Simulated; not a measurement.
**Run report: BNH2F2, molecular dynamics (part 1 of 4)**

The run: molecular dynamics of BNH2F2. Method and program: RKS PBE-D4/def2-SVP.

It belongs to a series of runs on one base structure; here: dynamics from the highest image of the converged band. Figures and captions count atoms from 1; the log counts them from 0 in places.

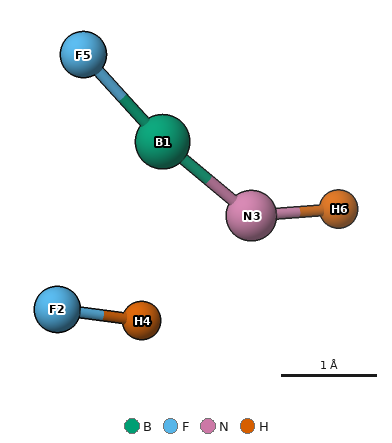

Fig. 1: The starting structure (ball-and-stick view, seen at a tilt; atoms are numbered from 1 in the order of the input). Bond lengths as drawn: B–F 1.30 Å, B–N 1.29 Å, F–H 0.98 Å and H–N 1.01 Å.

## The input
```yaml
crystal:
  periodic: [false, false, false]
  atoms:
    - { symbol: B, position_ang: [-0.516596, -0.073984, -0.484824] }
    - { symbol: F, position_ang: [-0.039344, 1.332297, 1.062663] }
    - { symbol: "N", position_ang: [0.546282, -0.722011, -0.145246] }
    - { symbol: H, position_ang: [0.567291, 0.570231, 0.933439] }
    - { symbol: F, position_ang: [-1.608815, 0.451166, -0.949742] }
    - { symbol: H, position_ang: [1.051282, -1.557699, -0.41629] }
basis:
  gaussian: { orbitals: def2-SVP }
hamiltonian:
  xc: pbe
  dispersion: d4
md:
  timestep: 0.5
  n_steps: 200
  ensemble: nve
  temperature: 100.0
  initial_velocities: maxwell_boltzmann
  seed: 4758
```

Launched with:
```bash
dft run input.yaml --threads 1 --pin off --max-ram 2048MiB --backend cpu --events-out ev --progress --plain --runs-dir out
```

## Output
```
Engine: dft, aarch64-unknown-linux-gnu
Functional definition: PBE
  parameter kappa = 0.804
  parameter beta = 0.06672455060314922
  exchange = pbe_x(kappa = kappa, mu = beta*pi^2/3)
  correlation = pbe_c(beta = beta)
738 factors; their error is unknown
mean field evaluation 1: about -7610.9069 eV, gradient 6.9e1 eV
mean field evaluation 2: about -7570.6791 eV, gradient 1.3e2 eV
mean field evaluation 4: about -7619.7778 eV, gradient 1.2e1 eV
mean field evaluation 8: about -7619.9932 eV, gradient 6.9e-2 eV
mean field evaluation 16: about -7619.9642 eV, gradient 3.0e-5 eV
mean field -7619.96416552 eV, -280.0285180856 hartree, gradient 3.0e-5 eV, S^2 0.000000; 0 other end points of the search recorded, 0 dependent functions left out
the calculation of the forces begins
reference -7619.96419258 eV, -280.0285190800 hartree; 16, 16 occupied and 50, 50 virtual orbitals, 738 factors
md step     0: t =     0.00 fs  T =   100.0 K  F+E_penalty+E_count = -7620.03530913 eV  E_kin = 0.051704 eV  conserved = -7619.98360513 eV  (25 SCF iters)
these checks for a lower state are left out or cut short: starts, cluster_reference, orbital_swaps, neighbouring_geometries, increment
738 factors; their error is unknown
mean field -7619.96350505 eV, -280.0284938137 hartree, gradient 1.6e-5 eV, S^2 0.000000; 0 other end points of the search recorded, 0 dependent functions left out
the calculation of the forces begins
reference -7619.96353210 eV, -280.0284948077 hartree; 16, 16 occupied and 50, 50 virtual orbitals, 738 factors
md step     1: t =     0.50 fs  T =    98.7 K  F+E_penalty+E_count = -7620.03464864 eV  E_kin = 0.051048 eV  conserved = -7619.98360041 eV  (28 SCF iters)
[... from here on the SCF iterations and repeated set-up lines of each step are left out, up to the last step ...]
md step     2: t =     1.00 fs  T =    95.8 K  F+E_penalty+E_count = -7620.03313476 eV  E_kin = 0.049545 eV  conserved = -7619.98358979 eV  (28 SCF iters)
md step     3: t =     1.50 fs  T =    91.6 K  F+E_penalty+E_count = -7620.03093881 eV  E_kin = 0.047362 eV  conserved = -7619.98357718 eV  (30 SCF iters)
md step     4: t =     2.00 fs  T =    86.5 K  F+E_penalty+E_count = -7620.02826473 eV  E_kin = 0.044698 eV  conserved = -7619.98356645 eV  (30 SCF iters)
md step     5: t =     2.50 fs  T =    80.7 K  F+E_penalty+E_count = -7620.02528834 eV  E_kin = 0.041728 eV  conserved = -7619.98355992 eV  (30 SCF iters)
md step     6: t =     3.00 fs  T =    74.6 K  F+E_penalty+E_count = -7620.02212005 eV  E_kin = 0.038563 eV  conserved = -7619.98355753 eV  (30 SCF iters)
md step     7: t =     3.50 fs  T =    68.2 K  F+E_penalty+E_count = -7620.01880385 eV  E_kin = 0.035246 eV  conserved = -7619.98355738 eV  (29 SCF iters)
md step     8: t =     4.00 fs  T =    61.5 K  F+E_penalty+E_count = -7620.01534871 eV  E_kin = 0.031793 eV  conserved = -7619.98355619 eV  (30 SCF iters)
md step     9: t =     4.50 fs  T =    54.6 K  F+E_penalty+E_count = -7620.01177821 eV  E_kin = 0.028227 eV  conserved = -7619.98355110 eV  (29 SCF iters)
md step    10: t =     5.00 fs  T =    47.6 K  F+E_penalty+E_count = -7620.00817507 eV  E_kin = 0.024634 eV  conserved = -7619.98354088 eV  (30 SCF iters)
md step    11: t =     5.50 fs  T =    41.0 K  F+E_penalty+E_count = -7620.00470039 eV  E_kin = 0.021174 eV  conserved = -7619.98352661 eV  (30 SCF iters)
md step    12: t =     6.00 fs  T =    34.9 K  F+E_penalty+E_count = -7620.00157767 eV  E_kin = 0.018066 eV  conserved = -7619.98351132 eV  (30 SCF iters)
md step    13: t =     6.50 fs  T =    30.1 K  F+E_penalty+E_count = -7619.99904587 eV  E_kin = 0.015547 eV  conserved = -7619.98349887 eV  (30 SCF iters)
md step    14: t =     7.00 fs  T =    26.7 K  F+E_penalty+E_count = -7619.99730012 eV  E_kin = 0.013808 eV  conserved = -7619.98349232 eV  (29 SCF iters)
md step    15: t =     7.50 fs  T =    25.0 K  F+E_penalty+E_count = -7619.99644387 eV  E_kin = 0.012951 eV  conserved = -7619.98349281 eV  (30 SCF iters)
md step    16: t =     8.00 fs  T =    25.1 K  F+E_penalty+E_count = -7619.99647094 eV  E_kin = 0.012972 eV  conserved = -7619.98349922 eV  (29 SCF iters)
md step    17: t =     8.50 fs  T =    26.6 K  F+E_penalty+E_count = -7619.99728202 eV  E_kin = 0.013773 eV  conserved = -7619.98350900 eV  (27 SCF iters)
md step    18: t =     9.00 fs  T =    29.4 K  F+E_penalty+E_count = -7619.99872399 eV  E_kin = 0.015205 eV  conserved = -7619.98351934 eV  (30 SCF iters)
md step    19: t =     9.50 fs  T =    33.1 K  F+E_penalty+E_count = -7620.00063307 eV  E_kin = 0.017105 eV  conserved = -7619.98352839 eV  (29 SCF iters)
md step    20: t =    10.00 fs  T =    37.4 K  F+E_penalty+E_count = -7620.00286384 eV  E_kin = 0.019328 eV  conserved = -7619.98353568 eV  (29 SCF iters)
md step    21: t =    10.50 fs  T =    42.1 K  F+E_penalty+E_count = -7620.00529697 eV  E_kin = 0.021755 eV  conserved = -7619.98354190 eV  (29 SCF iters)
md step    22: t =    11.00 fs  T =    47.0 K  F+E_penalty+E_count = -7620.00782872 eV  E_kin = 0.024281 eV  conserved = -7619.98354817 eV  (30 SCF iters)
md step    23: t =    11.50 fs  T =    51.8 K  F+E_penalty+E_count = -7620.01035355 eV  E_kin = 0.026798 eV  conserved = -7619.98355530 eV  (29 SCF iters)
md step    24: t =    12.00 fs  T =    56.5 K  F+E_penalty+E_count = -7620.01275163 eV  E_kin = 0.029188 eV  conserved = -7619.98356337 eV  (30 SCF iters)
md step    25: t =    12.50 fs  T =    60.6 K  F+E_penalty+E_count = -7620.01488842 eV  E_kin = 0.031317 eV  conserved = -7619.98357136 eV  (30 SCF iters)
md step    26: t =    13.00 fs  T =    63.9 K  F+E_penalty+E_count = -7620.01662901 eV  E_kin = 0.033051 eV  conserved = -7619.98357796 eV  (30 SCF iters)
md step    27: t =    13.50 fs  T =    66.3 K  F+E_penalty+E_count = -7620.01785989 eV  E_kin = 0.034278 eV  conserved = -7619.98358190 eV  (29 SCF iters)
md step    28: t =    14.00 fs  T =    67.6 K  F+E_penalty+E_count = -7620.01851024 eV  E_kin = 0.034928 eV  conserved = -7619.98358253 eV  (29 SCF iters)
md step    29: t =    14.50 fs  T =    67.7 K  F+E_penalty+E_count = -7620.01856282 eV  E_kin = 0.034983 eV  conserved = -7619.98358019 eV  (29 SCF iters)
md step    30: t =    15.00 fs  T =    66.7 K  F+E_penalty+E_count = -7620.01804873 eV  E_kin = 0.034473 eV  conserved = -7619.98357605 eV  (29 SCF iters)
md step    31: t =    15.50 fs  T =    64.7 K  F+E_penalty+E_count = -7620.01702847 eV  E_kin = 0.033457 eV  conserved = -7619.98357185 eV  (29 SCF iters)
md step    32: t =    16.00 fs  T =    61.9 K  F+E_penalty+E_count = -7620.01556717 eV  E_kin = 0.031999 eV  conserved = -7619.98356853 eV  (30 SCF iters)
md step    33: t =    16.50 fs  T =    58.3 K  F+E_penalty+E_count = -7620.01371870 eV  E_kin = 0.030153 eV  conserved = -7619.98356610 eV  (29 SCF iters)
md step    34: t =    17.00 fs  T =    54.1 K  F+E_penalty+E_count = -7620.01152584 eV  E_kin = 0.027963 eV  conserved = -7619.98356320 eV  (29 SCF iters)
md step    35: t =    17.50 fs  T =    49.3 K  F+E_penalty+E_count = -7620.00903791 eV  E_kin = 0.025479 eV  conserved = -7619.98355843 eV  (29 SCF iters)
md step    36: t =    18.00 fs  T =    44.1 K  F+E_penalty+E_count = -7620.00633252 eV  E_kin = 0.022782 eV  conserved = -7619.98355097 eV  (27 SCF iters)
md step    37: t =    18.50 fs  T =    38.7 K  F+E_penalty+E_count = -7620.00352788 eV  E_kin = 0.019987 eV  conserved = -7619.98354135 eV  (29 SCF iters)
md step    38: t =    19.00 fs  T =    33.3 K  F+E_penalty+E_count = -7620.00077402 eV  E_kin = 0.017242 eV  conserved = -7619.98353152 eV  (30 SCF iters)
md step    39: t =    19.50 fs  T =    28.4 K  F+E_penalty+E_count = -7619.99822338 eV  E_kin = 0.014699 eV  conserved = -7619.98352393 eV  (29 SCF iters)
md step    40: t =    20.00 fs  T =    24.1 K  F+E_penalty+E_count = -7619.99599278 eV  E_kin = 0.012472 eV  conserved = -7619.98352053 eV  (29 SCF iters)
md step    41: t =    20.50 fs  T =    20.5 K  F+E_penalty+E_count = -7619.99413396 eV  E_kin = 0.010612 eV  conserved = -7619.98352172 eV  (29 SCF iters)
md step    42: t =    21.00 fs  T =    17.6 K  F+E_penalty+E_count = -7619.99262787 eV  E_kin = 0.009102 eV  conserved = -7619.98352600 eV  (29 SCF iters)
md step    43: t =    21.50 fs  T =    15.2 K  F+E_penalty+E_count = -7619.99140828 eV  E_kin = 0.007878 eV  conserved = -7619.98353045 eV  (29 SCF iters)
md step    44: t =    22.00 fs  T =    13.3 K  F+E_penalty+E_count = -7619.99040727 eV  E_kin = 0.006875 eV  conserved = -7619.98353189 eV  (30 SCF iters)
md step    45: t =    22.50 fs  T =    11.8 K  F+E_penalty+E_count = -7619.98960419 eV  E_kin = 0.006076 eV  conserved = -7619.98352838 eV  (23 SCF iters)
md step    46: t =    23.00 fs  T =    10.7 K  F+E_penalty+E_count = -7619.98905548 eV  E_kin = 0.005535 eV  conserved = -7619.98352025 eV  (23 SCF iters)
md step    47: t =    23.50 fs  T =    10.4 K  F+E_penalty+E_count = -7619.98888882 eV  E_kin = 0.005379 eV  conserved = -7619.98351026 eV  (23 SCF iters)
md step    48: t =    24.00 fs  T =    11.1 K  F+E_penalty+E_count = -7619.98925971 eV  E_kin = 0.005757 eV  conserved = -7619.98350260 eV  (22 SCF iters)
md step    49: t =    24.50 fs  T =    13.1 K  F+E_penalty+E_count = -7619.99028680 eV  E_kin = 0.006786 eV  conserved = -7619.98350097 eV  (22 SCF iters)
md step    50: t =    25.00 fs  T =    16.4 K  F+E_penalty+E_count = -7619.99199453 eV  E_kin = 0.008488 eV  conserved = -7619.98350686 eV  (22 SCF iters)
md step    51: t =    25.50 fs  T =    20.8 K  F+E_penalty+E_count = -7619.99429028 eV  E_kin = 0.010772 eV  conserved = -7619.98351872 eV  (29 SCF iters)
md step    52: t =    26.00 fs  T =    26.0 K  F+E_penalty+E_count = -7619.99698820 eV  E_kin = 0.013456 eV  conserved = -7619.98353265 eV  (29 SCF iters)
md step    53: t =    26.50 fs  T =    31.6 K  F+E_penalty+E_count = -7619.99987007 eV  E_kin = 0.016326 eV  conserved = -7619.98354406 eV  (28 SCF iters)
md step    54: t =    27.00 fs  T =    37.1 K  F+E_penalty+E_count = -7620.00275643 eV  E_kin = 0.019207 eV  conserved = -7619.98354974 eV  (29 SCF iters)
md step    55: t =    27.50 fs  T =    42.6 K  F+E_penalty+E_count = -7620.00555744 eV  E_kin = 0.022008 eV  conserved = -7619.98354904 eV  (28 SCF iters)
md step    56: t =    28.00 fs  T =    47.8 K  F+E_penalty+E_count = -7620.00828344 eV  E_kin = 0.024739 eV  conserved = -7619.98354405 eV  (27 SCF iters)
md step    57: t =    28.50 fs  T =    53.1 K  F+E_penalty+E_count = -7620.01101309 eV  E_kin = 0.027475 eV  conserved = -7619.98353854 eV  (29 SCF iters)
md step    58: t =    29.00 fs  T =    58.6 K  F+E_penalty+E_count = -7620.01383450 eV  E_kin = 0.030298 eV  conserved = -7619.98353645 eV  (28 SCF iters)
md step    59: t =    29.50 fs  T =    64.3 K  F+E_penalty+E_count = -7620.01678335 eV  E_kin = 0.033243 eV  conserved = -7619.98354037 eV  (28 SCF iters)
md step    60: t =    30.00 fs  T =    70.1 K  F+E_penalty+E_count = -7620.01980170 eV  E_kin = 0.036251 eV  conserved = -7619.98355064 eV  (28 SCF iters)
md step    61: t =    30.50 fs  T =    75.8 K  F+E_penalty+E_count = -7620.02273216 eV  E_kin = 0.039167 eV  conserved = -7619.98356523 eV  (29 SCF iters)
md step    62: t =    31.00 fs  T =    80.8 K  F+E_penalty+E_count = -7620.02534944 eV  E_kin = 0.041769 eV  conserved = -7619.98358045 eV  (29 SCF iters)
md step    63: t =    31.50 fs  T =    84.8 K  F+E_penalty+E_count = -7620.02741799 eV  E_kin = 0.043826 eV  conserved = -7619.98359229 eV  (29 SCF iters)
md step    64: t =    32.00 fs  T =    87.3 K  F+E_penalty+E_count = -7620.02875507 eV  E_kin = 0.045157 eV  conserved = -7619.98359772 eV  (28 SCF iters)
md step    65: t =    32.50 fs  T =    88.4 K  F+E_penalty+E_count = -7620.02927679 eV  E_kin = 0.045681 eV  conserved = -7619.98359626 eV  (29 SCF iters)
md step    66: t =    33.00 fs  T =    87.8 K  F+E_penalty+E_count = -7620.02900882 eV  E_kin = 0.045419 eV  conserved = -7619.98358953 eV  (29 SCF iters)
md step    67: t =    33.50 fs  T =    86.0 K  F+E_penalty+E_count = -7620.02806046 eV  E_kin = 0.044480 eV  conserved = -7619.98358075 eV  (29 SCF iters)
md step    68: t =    34.00 fs  T =    83.2 K  F+E_penalty+E_count = -7620.02657424 eV  E_kin = 0.043001 eV  conserved = -7619.98357309 eV  (29 SCF iters)
md step    69: t =    34.50 fs  T =    79.5 K  F+E_penalty+E_count = -7620.02467595 eV  E_kin = 0.041107 eV  conserved = -7619.98356847 eV  (30 SCF iters)
md step    70: t =    35.00 fs  T =    75.2 K  F+E_penalty+E_count = -7620.02244721 eV  E_kin = 0.038881 eV  conserved = -7619.98356624 eV  (31 SCF iters)
md step    71: t =    35.50 fs  T =    70.3 K  F+E_penalty+E_count = -7620.01993336 eV  E_kin = 0.036369 eV  conserved = -7619.98356414 eV  (31 SCF iters)
md step    72: t =    36.00 fs  T =    65.0 K  F+E_penalty+E_count = -7620.01717726 eV  E_kin = 0.033618 eV  conserved = -7619.98355941 eV  (30 SCF iters)
md step    73: t =    36.50 fs  T =    59.4 K  F+E_penalty+E_count = -7620.01425989 eV  E_kin = 0.030709 eV  conserved = -7619.98355071 eV  (30 SCF iters)
md step    74: t =    37.00 fs  T =    53.7 K  F+E_penalty+E_count = -7620.01132357 eV  E_kin = 0.027785 eV  conserved = -7619.98353826 eV  (30 SCF iters)
md step    75: t =    37.50 fs  T =    48.4 K  F+E_penalty+E_count = -7620.00856719 eV  E_kin = 0.025043 eV  conserved = -7619.98352419 eV  (27 SCF iters)
md step    76: t =    38.00 fs  T =    43.9 K  F+E_penalty+E_count = -7620.00621361 eV  E_kin = 0.022702 eV  conserved = -7619.98351150 eV  (31 SCF iters)
md step    77: t =    38.50 fs  T =    40.5 K  F+E_penalty+E_count = -7620.00446300 eV  E_kin = 0.020960 eV  conserved = -7619.98350292 eV  (30 SCF iters)
md step    78: t =    39.00 fs  T =    38.6 K  F+E_penalty+E_count = -7620.00345048 eV  E_kin = 0.019951 eV  conserved = -7619.98349994 eV  (31 SCF iters)
md step    79: t =    39.50 fs  T =    38.1 K  F+E_penalty+E_count = -7620.00322323 eV  E_kin = 0.019721 eV  conserved = -7619.98350233 eV  (31 SCF iters)
md step    80: t =    40.00 fs  T =    39.1 K  F+E_penalty+E_count = -7620.00374428 eV  E_kin = 0.020236 eV  conserved = -7619.98350836 eV  (31 SCF iters)
md step    81: t =    40.50 fs  T =    41.4 K  F+E_penalty+E_count = -7620.00491922 eV  E_kin = 0.021404 eV  conserved = -7619.98351566 eV  (31 SCF iters)
md step    82: t =    41.00 fs  T =    44.7 K  F+E_penalty+E_count = -7620.00663344 eV  E_kin = 0.023111 eV  conserved = -7619.98352222 eV  (31 SCF iters)
md step    83: t =    41.50 fs  T =    48.8 K  F+E_penalty+E_count = -7620.00878272 eV  E_kin = 0.025255 eV  conserved = -7619.98352738 eV  (30 SCF iters)
md step    84: t =    42.00 fs  T =    53.7 K  F+E_penalty+E_count = -7620.01128318 eV  E_kin = 0.027751 eV  conserved = -7619.98353208 eV  (30 SCF iters)
md step    85: t =    42.50 fs  T =    59.0 K  F+E_penalty+E_count = -7620.01405667 eV  E_kin = 0.030518 eV  conserved = -7619.98353825 eV  (31 SCF iters)
md step    86: t =    43.00 fs  T =    64.7 K  F+E_penalty+E_count = -7620.01700064 eV  E_kin = 0.033453 eV  conserved = -7619.98354763 eV  (30 SCF iters)
md step    87: t =    43.50 fs  T =    70.4 K  F+E_penalty+E_count = -7620.01996182 eV  E_kin = 0.036401 eV  conserved = -7619.98356049 eV  (31 SCF iters)
md step    88: t =    44.00 fs  T =    75.7 K  F+E_penalty+E_count = -7620.02273262 eV  E_kin = 0.039157 eV  conserved = -7619.98357517 eV  (31 SCF iters)
md step    89: t =    44.50 fs  T =    80.2 K  F+E_penalty+E_count = -7620.02507772 eV  E_kin = 0.041489 eV  conserved = -7619.98358834 eV  (30 SCF iters)
md step    90: t =    45.00 fs  T =    83.5 K  F+E_penalty+E_count = -7620.02678390 eV  E_kin = 0.043187 eV  conserved = -7619.98359678 eV  (30 SCF iters)
md step    91: t =    45.50 fs  T =    85.3 K  F+E_penalty+E_count = -7620.02771068 eV  E_kin = 0.044112 eV  conserved = -7619.98359856 eV  (29 SCF iters)
md step    92: t =    46.00 fs  T =    85.5 K  F+E_penalty+E_count = -7620.02782109 eV  E_kin = 0.044227 eV  conserved = -7619.98359382 eV  (28 SCF iters)
md step    93: t =    46.50 fs  T =    84.3 K  F+E_penalty+E_count = -7620.02717936 eV  E_kin = 0.043595 eV  conserved = -7619.98358476 eV  (26 SCF iters)
md step    94: t =    47.00 fs  T =    81.9 K  F+E_penalty+E_count = -7620.02591754 eV  E_kin = 0.042343 eV  conserved = -7619.98357453 eV  (29 SCF iters)
md step    95: t =    47.50 fs  T =    78.6 K  F+E_penalty+E_count = -7620.02418589 eV  E_kin = 0.040620 eV  conserved = -7619.98356627 eV  (28 SCF iters)
md step    96: t =    48.00 fs  T =    74.5 K  F+E_penalty+E_count = -7620.02210628 eV  E_kin = 0.038545 eV  conserved = -7619.98356164 eV  (28 SCF iters)
md step    97: t =    48.50 fs  T =    70.0 K  F+E_penalty+E_count = -7620.01974730 eV  E_kin = 0.036187 eV  conserved = -7619.98356012 eV  (29 SCF iters)
md step    98: t =    49.00 fs  T =    64.9 K  F+E_penalty+E_count = -7620.01713004 eV  E_kin = 0.033570 eV  conserved = -7619.98355977 eV  (30 SCF iters)
md step    99: t =    49.50 fs  T =    59.4 K  F+E_penalty+E_count = -7620.01425925 eV  E_kin = 0.030701 eV  conserved = -7619.98355785 eV  (29 SCF iters)
md step   100: t =    50.00 fs  T =    53.4 K  F+E_penalty+E_count = -7620.01116634 eV  E_kin = 0.027614 eV  conserved = -7619.98355215 eV  (29 SCF iters)
md step   101: t =    50.50 fs  T =    47.2 K  F+E_penalty+E_count = -7620.00794275 eV  E_kin = 0.024401 eV  conserved = -7619.98354223 eV  (29 SCF iters)
md step   102: t =    51.00 fs  T =    41.0 K  F+E_penalty+E_count = -7620.00474598 eV  E_kin = 0.021216 eV  conserved = -7619.98352978 eV  (30 SCF iters)
md step   103: t =    51.50 fs  T =    35.3 K  F+E_penalty+E_count = -7620.00177250 eV  E_kin = 0.018255 eV  conserved = -7619.98351797 eV  (30 SCF iters)
md step   104: t =    52.00 fs  T =    30.4 K  F+E_penalty+E_count = -7619.99920837 eV  E_kin = 0.015698 eV  conserved = -7619.98350999 eV  (30 SCF iters)
md step   105: t =    52.50 fs  T =    26.4 K  F+E_penalty+E_count = -7619.99717980 eV  E_kin = 0.013672 eV  conserved = -7619.98350751 eV  (29 SCF iters)
md step   106: t =    53.00 fs  T =    23.6 K  F+E_penalty+E_count = -7619.99572717 eV  E_kin = 0.012217 eV  conserved = -7619.98350996 eV  (29 SCF iters)
md step   107: t =    53.50 fs  T =    21.9 K  F+E_penalty+E_count = -7619.99481364 eV  E_kin = 0.011299 eV  conserved = -7619.98351495 eV  (23 SCF iters)
md step   108: t =    54.00 fs  T =    21.0 K  F+E_penalty+E_count = -7619.99436215 eV  E_kin = 0.010843 eV  conserved = -7619.98351963 eV  (23 SCF iters)
```

Time and hardware: the PBE-D4/def2-SVP dynamics run behind this (6 atoms in its input) took 4.2 min on one thread of Arm Neoverse V1, with a peak memory of 0.1 GiB. The host was shared, and the program was a development build.
